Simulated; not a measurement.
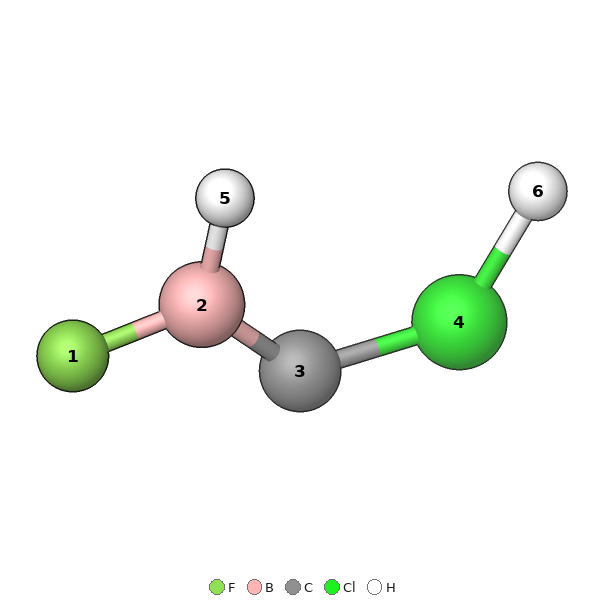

The species has charge −1 and is a spin singlet. Computed geometry: PBE-D4/def2-SVPD optimisation. No frequency run is at hand to confirm it as a minimum.

Which atoms are bonded, and how long are the bonds?

```tsv
bond	length (Å)
F1–B2	1.416
B2–C3	1.456
B2–H5	1.238
C3–Cl4	1.716
Cl4–H6	1.616
```

A run of the calculation behind this (6 atoms in its input) took 35 s on 2 threads of Intel Xeon Platinum 8259CL. The host was shared, so the time is rough. The program was a development build.
